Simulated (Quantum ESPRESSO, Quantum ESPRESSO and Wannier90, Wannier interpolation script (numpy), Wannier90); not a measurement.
# Spin Hall response of honeycomb InAs sheet capped with I on both sides

Aim: the intrinsic spin Hall conductivity of honeycomb InAs sheet capped with I on both sides and its change with filling.

Main program and level: Quantum ESPRESSO and Wannier90; PBE, plane waves, spinors with spin–orbit coupling; Wannier interpolation.

**1. The starting structure**

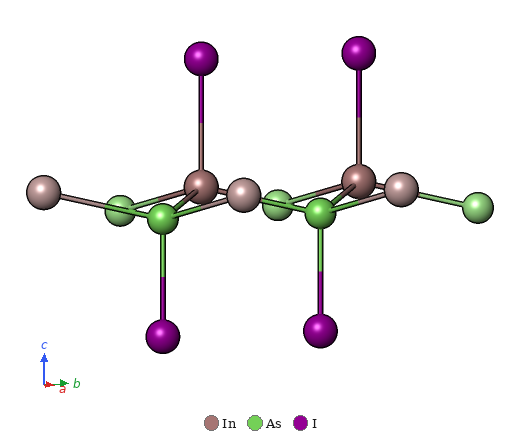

The starting structure, seen from the side, with the c axis up (indium brown, arsenic green, iodine purple). 1×2×1 cells are drawn. Some periodic images of atoms are drawn too.

The cell holds 4 atoms: 1 In, 1 As and 2 I. Its edges and angles: a = 4.620 Å, b = 4.620 Å, c = 18.990 Å, α = 90.0°, β = 90.0°, γ = 120.0°. own sheet built from covalent radii, 13 A of vacuum; start for a relaxation. Vacuum lies along c.

 

**2. Coarse relaxation**

The built sheet is only a guess, so atoms and in-plane cell are relaxed first, cheaply: no spin–orbit coupling and a coarse mesh. The height of the cell is held.

Contents of relax.in:

```
&control
  calculation = 'vc-relax', prefix = 'w', outdir = './tmp', pseudo_dir = './pseudo', forc_conv_thr = 2e-03, etot_conv_thr = 1e-5, nstep = 45
/
&system
  ibrav = 0, nat = 4, ntyp = 3
  ecutwfc = 76
  occupations = 'smearing', smearing = 'fd', degauss = 0.003675
/
&electrons
  conv_thr = 1e-09, mixing_beta = 0.4, electron_maxstep = 100
/
&ions
/
&cell
  cell_dofree = '2Dxy', press_conv_thr = 2.0
/
CELL_PARAMETERS angstrom
 4.6195590000 0.0000000000 0.0000000000
 -2.3097790000 4.0006550000 0.0000000000
 0.0000000000 0.0000000000 18.9900000000
ATOMIC_SPECIES
 In 1.0 In.upf
 As 1.0 As.upf
 I 1.0 I.upf
ATOMIC_POSITIONS crystal
 In 0.3333333300 0.6666666700 0.5127698800
 As 0.6666666700 0.3333333300 0.4811743000
 I 0.3333333300 0.6666666700 0.6607425000
 I 0.6666666700 0.3333333300 0.3453133200
K_POINTS automatic
 4 4 1 0 0 0
```

Run with:

```bash
> OMP_NUM_THREADS=1 mpirun -n 4 pw.x -nk 4 -in relax.in > relax.out
```

Output:

```text
[excerpt: banner, timings and solver notes left out]
Program PWSCF v.7.5 starts
     bravais-lattice index     =            0
     lattice parameter (alat)  =       8.7297  a.u.
     unit-cell volume          =    2368.3898 (a.u.)^3
     number of atoms/cell      =            4
     number of atomic types    =            3
     number of electrons       =        42.00
     number of Kohn-Sham states=           25
[...]
Called by electrons:
     Called by c_bands:
     Called by *egterg:
     Called by h_psi:
                                        0.00s GPU  (     523 calls)
     General routines
     Parallel routines
=------------------------------------------------------------------------------=
   JOB DONE.
=------------------------------------------------------------------------------=
=------------------------------------------------------------------------------=
   JOB DONE.
=------------------------------------------------------------------------------=
[key lines of the parts left out:]
!    total energy              =    -396.84653177 Ry
the Fermi energy is    -1.2665 ev
convergence has been achieved in  14 iterations
```

It took 3.5 min on 4 MPI ranks of Arm Neoverse V1, shared host.

Over 11 geometries the lattice constant goes from 4.620 to 4.582 Å and the thickness between the outer atoms from 5.99 to 6.05 Å; the total force ends at 0.029 eV/Å.

**3. Relaxation**

A finer mesh and a tighter force limit carry the relaxation on; a new start also renews the basis for the changed cell.

Contents of relax.in:

```
&control
  calculation = 'vc-relax', prefix = 'w', outdir = './tmp', pseudo_dir = './pseudo', forc_conv_thr = 4e-04, etot_conv_thr = 1e-5, nstep = 45
/
&system
  ibrav = 0, nat = 4, ntyp = 3
  ecutwfc = 76
  occupations = 'smearing', smearing = 'fd', degauss = 0.003675
/
&electrons
  conv_thr = 1e-09, mixing_beta = 0.4, electron_maxstep = 100
/
&ions
/
&cell
  cell_dofree = '2Dxy', press_conv_thr = 0.5
/
CELL_PARAMETERS angstrom
 4.5816698002 0.0000000000 0.0000000000
 -2.2908349001 3.9678424388 0.0000000000
 0.0000000000 0.0000000000 18.9900000000
ATOMIC_SPECIES
 In 1.0 In.upf
 As 1.0 As.upf
 I 1.0 I.upf
ATOMIC_POSITIONS crystal
 In 0.3333333333 0.6666666667 0.5178478646
 As 0.6666666667 0.3333333333 0.4783550246
 I 0.3333333333 0.6666666667 0.6611375332
 I 0.6666666667 0.3333333333 0.3426595776
K_POINTS automatic
 6 6 1 0 0 0
```

Output:

```text
[excerpt: banner, timings and solver notes left out]
[banner, memory and clock lines left out]
     bravais-lattice index     =            0
     lattice parameter (alat)  =       8.6581  a.u.
     unit-cell volume          =    2329.6988 (a.u.)^3
     number of atoms/cell      =            4
     number of atomic types    =            3
     number of electrons       =        42.00
     number of Kohn-Sham states=           25
[...]
total   stress  (Ry/bohr**3)                   (kbar)     P=       -0.67
  -0.00000280  -0.00000000   0.00000000           -0.41       -0.00        0.00
   0.00000000  -0.00000280   0.00000000            0.00       -0.41        0.00
  -0.00000000  -0.00000000  -0.00000797           -0.00       -0.00       -1.17
     XML data file, charge density, pseudopotentials, collected wavefunctions
                                        0.00s GPU  (    1164 calls)
                                        0.00s GPU  (    1164 calls)
[key lines of the parts left out:]
!    total energy              =    -396.84951521 Ry
the Fermi energy is    -1.1363 ev
convergence has been achieved in  14 iterations
```

Elapsed: 7 min, on 4 MPI ranks; 28 min of CPU time.

Over 14 geometries the lattice constant goes from 4.582 to 4.544 Å and the thickness between the outer atoms from 6.05 to 6.06 Å; the total force ends at 0.010 eV/Å.

**4. The state with spin–orbit coupling**

Without spin–orbit coupling the spin Hall conductivity of a non-magnetic crystal vanishes, so the run uses two-component states. It also sets the energy scale for the windows of the Wannier step.

Contents of scf.in:

```
&control
  calculation = 'scf', prefix = 'w', outdir = './tmp', pseudo_dir = './pseudo'
/
&system
  ibrav = 0, nat = 4, ntyp = 3
  ecutwfc = 71
  occupations = 'smearing', smearing = 'fd', degauss = 0.003675
  nbnd = 55
  noncolin = .true., lspinorb = .true.
/
&electrons
  conv_thr = 1e-09, mixing_beta = 0.4, mixing_mode = 'plain', electron_maxstep = 100
/
CELL_PARAMETERS angstrom
 4.54361391 0.00000000 0.00000000
 -2.27180696 3.93488507 0.00000000
 0.00000000 0.00000000 18.99000000
ATOMIC_SPECIES
 In 1.0 In.upf
 As 1.0 As.upf
 I 1.0 I.upf
ATOMIC_POSITIONS crystal
 In 0.33333333 0.66666667 0.51868568
 As 0.66666667 0.33333333 0.47776064
 I 0.33333333 0.66666667 0.66141908
 I 0.66666667 0.33333333 0.34213459
K_POINTS automatic
 5 5 1 0 0 0
```

Run with:

```bash
> OMP_NUM_THREADS=1 mpirun -n 4 pw.x -nk 4 -in scf.in > scf.out
```

Output:

```text
[excerpt: banner, timings and solver notes left out]
[banner, memory and clock lines left out]
     bravais-lattice index     =            0
     lattice parameter (alat)  =       8.5862  a.u.
     unit-cell volume          =    2291.1580 (a.u.)^3
     number of atoms/cell      =            4
     number of atomic types    =            3
     number of electrons       =        42.00
     number of Kohn-Sham states=           55
     kinetic-energy cutoff     =      71.0000  Ry
     charge density cutoff     =     284.0000  Ry
     scf convergence threshold =      1.0E-09
     mixing beta               =       0.4000
     number of iterations used =            8  plain     mixing
     Exchange-correlation= PBE
                           (   1   4   3   4   0   0   0)
     Non magnetic calculation with spin-orbit
     celldm(1)=   8.586186  celldm(2)=   0.000000  celldm(3)=   0.000000
     celldm(4)=   0.000000  celldm(5)=   0.000000  celldm(6)=   0.000000
     crystal axes: (cart. coord. in units of alat)
               a(1) = (   1.000000   0.000000   0.000000 )
               a(2) = (  -0.500000   0.866025   0.000000 )
               a(3) = (   0.000000   0.000000   4.179492 )
     reciprocal axes: (cart. coord. in units 2 pi/alat)
               b(1) = (  1.000000  0.577350 -0.000000 )
               b(2) = (  0.000000  1.154701  0.000000 )
               b(3) = (  0.000000 -0.000000  0.239264 )
     PseudoPot. # 1 for In read from file:
     ./pseudo/In.upf
     Pseudo is Norm-conserving + core correction, Zval = 13.0
     Generated using ONCVPSP code by D. R. Hamann
     PseudoPot. # 2 for As read from file:
     ./pseudo/As.upf
     Pseudo is Norm-conserving + core correction, Zval = 15.0
     Generated using ONCVPSP code by D. R. Hamann
     PseudoPot. # 3 for I  read from file:
     ./pseudo/I.upf
     Pseudo is Norm-conserving + core correction, Zval =  7.0
     Generated using ONCVPSP code by D. R. Hamann
     atomic species   valence    mass     pseudopotential
     In               13.00     1.00000     In( 1.00)
     As               15.00     1.00000     As( 1.00)
     I                 7.00     1.00000     I ( 1.00)
      6 Sym. Ops. (no inversion) found
   Cartesian axes
     site n.     atom                  positions (alat units)
         1        In     tau(   1) = (  -0.0000000   0.5773503   2.1678429  )
[... cut ...]
    -1.1322  -1.1322  -0.8716  -0.8716   0.4921   0.4921   2.7942   2.7942
     3.0695   3.0695   3.3075   3.3076   3.5909   3.5909   4.3608
          k = 0.0000 0.2309 0.0000 ( 23194 PWs)   bands (ev):
   -37.3383 -37.3383 -37.2181 -37.2181 -36.6190 -36.6190 -36.5595 -36.5595
   -36.4600 -36.4600 -16.0088 -15.9901 -15.9715 -15.9697 -15.2172 -15.1733
   -15.1386 -15.1223 -15.0874 -15.0855 -13.9349 -13.9311 -12.6195 -12.6194
   -11.3703 -11.3674  -5.8830  -5.8718  -4.3903  -4.2470  -3.6539  -3.4404
    -3.1244  -3.0851  -2.4785  -2.3530  -2.2314  -1.9798  -1.6608  -1.6572
    -1.2365  -1.2024   0.0685   0.1412   0.7647   0.8187   2.6489   2.6712
     3.5101   3.5152   3.7544   3.7636   4.1251   4.1956   4.6657
          k = 0.0000 0.4619 0.0000 ( 23126 PWs)   bands (ev):
   -37.3380 -37.3380 -37.2177 -37.2177 -36.6187 -36.6187 -36.5594 -36.5594
   -36.4594 -36.4594 -16.0082 -15.9950 -15.9735 -15.9701 -15.2174 -15.1907
   -15.1372 -15.1274 -15.0892 -15.0868 -13.7835 -13.7820 -12.4885 -12.4885
   -11.0775 -11.0763  -6.4698  -6.4687  -4.8494  -4.7906  -3.9065  -3.7977
    -3.4617  -3.4455  -2.9672  -2.9263  -2.7004  -2.5921  -1.9876  -1.9861
    -1.4556  -1.4462   0.2206   0.2415   0.9950   1.0099   2.6145   2.6181
     4.4597   4.4906   4.8124   4.8143   4.8765   4.9146   5.2095
          k = 0.2000 0.3464 0.0000 ( 23159 PWs)   bands (ev):
   -37.3381 -37.3381 -37.2180 -37.2180 -36.6187 -36.6187 -36.5595 -36.5595
   -36.4599 -36.4599 -16.0141 -15.9882 -15.9811 -15.9605 -15.2329 -15.1695
   -15.1410 -15.1237 -15.0940 -15.0854 -13.8144 -13.8090 -12.5147 -12.5144
   -11.1430 -11.1393  -6.2632  -6.2405  -4.7656  -4.6741  -3.9859  -3.8236
    -3.6571  -3.4404  -2.8050  -2.7585  -2.5837  -2.4652  -2.0743  -1.9624
    -1.6642  -1.5911   0.5541   0.6346   1.4282   1.5420   2.7622   2.9186
     3.2677   3.2999   4.3883   4.4435   4.7977   4.8601   5.2850
          k = 0.2000 0.5774 0.0000 ( 23104 PWs)   bands (ev):
   -37.3379 -37.3379 -37.2177 -37.2176 -36.6185 -36.6185 -36.5594 -36.5594
   -36.4594 -36.4594 -16.0157 -15.9951 -15.9811 -15.9542 -15.2424 -15.1717
   -15.1356 -15.1293 -15.0944 -15.0844 -13.7405 -13.7339 -12.4484 -12.4482
   -10.9690 -10.9648  -6.6281  -6.5887  -4.7970  -4.7801  -4.2975  -4.1666
    -3.8119  -3.5897  -2.9904  -2.9615  -2.7757  -2.5808  -2.3158  -2.2268
    -1.8986  -1.8318   0.6856   0.7486   1.6561   1.7490   2.8480   2.9056
     3.9516   4.0137   4.7049   4.8066   5.5202   5.5330   5.6930
     the Fermi energy is    -0.9809 ev
!    total energy              =    -396.76935660 Ry
     estimated scf accuracy    <          6.2E-10 Ry
     smearing contrib. (-TS)   =      -0.00024413 Ry
     internal energy E=F+TS    =    -396.76911247 Ry
     The total energy is F=E-TS. E is the sum of the following terms:
     one-electron contribution =   -1151.97984409 Ry
     hartree contribution      =     585.93896620 Ry
     xc contribution           =    -103.33489769 Ry
     ewald contribution        =     272.60666311 Ry
     convergence has been achieved in  11 iterations
     XML data file, charge density, pseudopotentials, collected wavefunctions
                                        0.00s GPU  (     136 calls)
                                        0.00s GPU  (     136 calls)
```

Run time: 2.4 min. Hardware: 4 MPI ranks; 9.5 min of CPU time.

This step gave:

```yaml
fermi_energy: -0.9809 eV
```

The run, held to time reversal, converged; its Fermi energy lies at -0.98 eV on this program's zero.

**5. States along a path**

A path that lies mostly off the mesh serves as the test of the interpolation.

Contents of bands.in:

```
&control
  calculation = 'bands', prefix = 'w', outdir = './tmp', pseudo_dir = './pseudo', verbosity = 'low'
/
&system
  ibrav = 0, nat = 4, ntyp = 3
  ecutwfc = 71
  occupations = 'smearing', smearing = 'fd', degauss = 0.003675
  nbnd = 55
  noncolin = .true., lspinorb = .true.
/
&electrons
  conv_thr = 1e-09, mixing_beta = 0.4, mixing_mode = 'plain', electron_maxstep = 100, diago_full_acc = .true.
/
CELL_PARAMETERS angstrom
 4.54361391 0.00000000 0.00000000
 -2.27180696 3.93488507 0.00000000
 0.00000000 0.00000000 18.99000000
ATOMIC_SPECIES
 In 1.0 In.upf
 As 1.0 As.upf
 I 1.0 I.upf
ATOMIC_POSITIONS crystal
 In 0.33333333 0.66666667 0.51868568
 As 0.66666667 0.33333333 0.47776064
 I 0.33333333 0.66666667 0.66141908
 I 0.66666667 0.33333333 0.34213459
K_POINTS crystal_b
4
 0.00000000 0.00000000 0.00000000 10
 0.50000000 -0.00000000 0.00000000 10
 0.33333333 0.33333333 0.00000000 10
 0.00000000 0.00000000 0.00000000 10
```

Run with:

```bash
> OMP_NUM_THREADS=1 mpirun -n 4 pw.x -nk 4 -in bands.in > bands.out
```

Output:

```text
[excerpt: banner, timings and solver notes left out]
[banner, memory and clock lines left out]
     bravais-lattice index     =            0
     lattice parameter (alat)  =       8.5862  a.u.
     unit-cell volume          =    2291.1580 (a.u.)^3
     number of atoms/cell      =            4
     number of atomic types    =            3
     number of electrons       =        42.00
     number of Kohn-Sham states=           55
     kinetic-energy cutoff     =      71.0000  Ry
     charge density cutoff     =     284.0000  Ry
     Exchange-correlation= PBE
[...]
-37.3382 -37.3382 -37.2182 -37.2182 -36.6189 -36.6189 -36.5596 -36.5596
   -36.4602 -36.4602 -15.9978 -15.9978 -15.9710 -15.9710 -15.1924 -15.1924
   -15.1280 -15.1280 -15.0807 -15.0807 -14.0266 -14.0266 -12.6970 -12.6970
   -11.5117 -11.5117  -5.7936  -5.7936  -3.8025  -3.8025  -3.0696  -3.0696
    -2.6626  -2.6626  -2.0665  -2.0665  -1.4316  -1.4316  -1.3354  -1.3354
    -1.1321  -1.1321  -0.8716  -0.8716   0.4921   0.4921   2.7942   2.7942
     3.0695   3.0695   3.3076   3.3076   3.5908   3.5908   4.3604
     XML data file, pseudopotentials, collected wavefunctions
                                        0.00s GPU  (     843 calls)
                                        0.00s GPU  (     843 calls)
```

The job ended after 11 min (4 MPI ranks; 45 min of CPU time).

**6. Non-self-consistent run**

This interface needs every point of a uniform mesh, without symmetry, and many empty states for the outer window.

Contents of nscf.in:

```
&control
  calculation = 'nscf', prefix = 'w', outdir = './tmp', pseudo_dir = './pseudo', verbosity = 'low'
/
&system
  ibrav = 0, nat = 4, ntyp = 3
  ecutwfc = 71
  occupations = 'smearing', smearing = 'fd', degauss = 0.003675
  nbnd = 127
  noncolin = .true., lspinorb = .true.
  nosym = .true., noinv = .true.
/
&electrons
  conv_thr = 1e-09, mixing_beta = 0.4, mixing_mode = 'plain', electron_maxstep = 100, diago_full_acc = .true.
/
CELL_PARAMETERS angstrom
 4.54361391 0.00000000 0.00000000
 -2.27180696 3.93488507 0.00000000
 0.00000000 0.00000000 18.99000000
ATOMIC_SPECIES
 In 1.0 In.upf
 As 1.0 As.upf
 I 1.0 I.upf
ATOMIC_POSITIONS crystal
 In 0.33333333 0.66666667 0.51868568
 As 0.66666667 0.33333333 0.47776064
 I 0.33333333 0.66666667 0.66141908
 I 0.66666667 0.33333333 0.34213459
K_POINTS crystal
16
 0.0000000000 0.0000000000 0.0000000000 0.06250000
 0.0000000000 0.2500000000 0.0000000000 0.06250000
 0.0000000000 0.5000000000 0.0000000000 0.06250000
 ... (the rest of the uniform mesh)
```

Run with:

```bash
> OMP_NUM_THREADS=1 mpirun -n 4 pw.x -nk 4 -in nscf.in > nscf.out
```

Output:

```text
[excerpt: banner, timings and solver notes left out]
[banner, memory and clock lines left out]
     bravais-lattice index     =            0
     lattice parameter (alat)  =       8.5862  a.u.
     unit-cell volume          =    2291.1580 (a.u.)^3
     number of atoms/cell      =            4
     number of atomic types    =            3
     number of electrons       =        42.00
     number of Kohn-Sham states=          127
     kinetic-energy cutoff     =      71.0000  Ry
     charge density cutoff     =     284.0000  Ry
[...]
10.3066  10.3232  10.5815  10.6117  10.8837  10.9030  11.3994  11.4075
    11.5253  11.5594  11.6631  11.6827  11.8546  11.8647  12.2289  12.2708
    12.3916  12.4351  12.6988  12.7381  12.9082  12.9264  13.2902  13.3156
    13.5605  13.5644  13.6292  13.6399  13.8382  13.8701  14.1084  14.1586
    14.3072  14.3250  14.6375  14.6388  14.9221  14.9338  15.3504
     the Fermi energy is    -0.9949 ev
     (compare with:    -0.9809 eV, computed in scf)
     XML data file, pseudopotentials, collected wavefunctions
                                        0.00s GPU  (     461 calls)
                                        0.00s GPU  (     461 calls)
```

Elapsed: 24 min, on 4 MPI ranks.

**7. The interface to Wannier90**

Overlaps between neighbouring points give spreads and the position operator; the spin matrices serve the spin current.

Contents of pw2wan.in:

```
&inputpp
  outdir = './tmp', prefix = 'w', seedname = 'w'
  write_mmn = .true., write_amn = .true., write_spn = .true., spn_formatted = .true.
/
```

Run with:

```bash
> OMP_NUM_THREADS=1 mpirun -n 4 pw2wannier90.x -in pw2wan.in > pw2wannier90.out
```

Output:

```text
[excerpt: banner, timings and solver notes left out]
[banner, memory and clock lines left out]
     Reading nscf_save data
     ./tmp/w.save/
     IMPORTANT: XC functional enforced from input :
     Exchange-correlation= PBE
                           (   1   4   3   4   0   0   0)
     Any further DFT definition will be discarded
     Please, verify this is what you really want
     Reading collected, re-writing distributed wavefunctions
      Spin CASE ( non-collinear )
  Wannier mode is: standalone
  -----------------
  *** Reading nnkp
  -----------------
[...]
-0.000005    0.577353    2.167861  1  1  1    1.000000
[... cut ...]
  *** Compute  A projections
  Number of local k points =       16
  AMN calculated
  ---------------
  *** Compute  M
  ---------------
  Number of local k points =       16
  MMN calculated
  ------------------
  *** Compute  Spin
  ------------------
  Number of local k points =       16
  SPIN calculated
  *** Orbital terms are not computed
  *** SHC terms are not computed
  ----------------
  *** Write bands
  ----------------
  *** Plot info is not printed
  *** Parity info is not printed
  ------------
  *** Stop pp
  ------------
     Internal routines:
     Internal routines:
```

It took 79 s on 4 MPI ranks.

(Part 1 of 3 ends here.)

[Logs and program files are shortened in this print: banners, set-up blocks, solver, clock and traceback lines can be left out without a mark of their own.]

[Logs are printed without paths, hosts, clocks, repeated set-up lines and the standing remarks that a program may print on its own settings, such as how far it seeks lower states.]

[Hosts, paths, dates, database ids (printed as entryN), source tags and the programs' standing remarks are cut or masked in the printed files.]

[Where a cell is said to come from a database of computed structures, the database is the Materials Project.]

[Lattice constants of own cells that a recipe calls measured were typed without a cited source.]
